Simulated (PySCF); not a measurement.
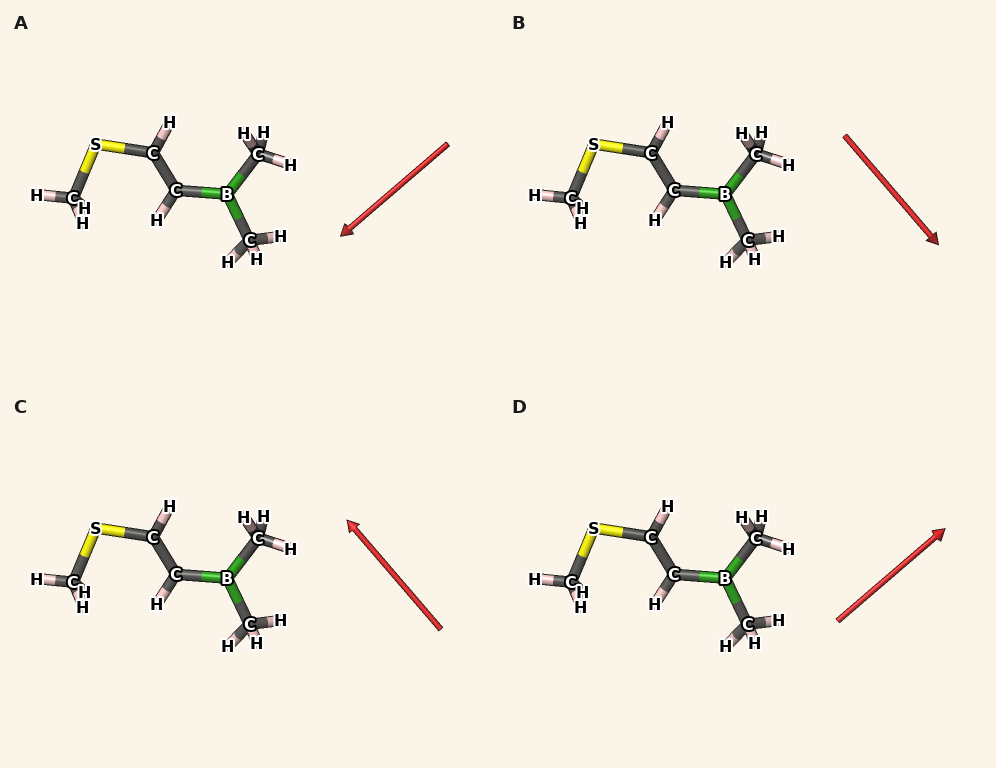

The same molecule four times, each with an arrow. The geometry was computed by an optimisation with GFN2-xTB. No frequency run is at hand to confirm it as a minimum. Method: ωB97X-D/def2-SVPD, gas phase (PySCF 2.14.0).

Question: Which arrow points along the dipole moment, from the negative to the positive end?

Answer: A. The dipole moment is 1.30 D.

The geometry is semi-empirical. Around B such bond lengths and angles can be off by a tenth of an ångström or more and by several degrees, and values that hang on the shape move with them.

Cost: the TDDFT wB97X-D/def2-SVPD run behind this (18 atoms in its input) took 39 s of wall time on one thread of Arm Neoverse V2, with a peak memory of 1 GiB. The host was shared with other jobs.
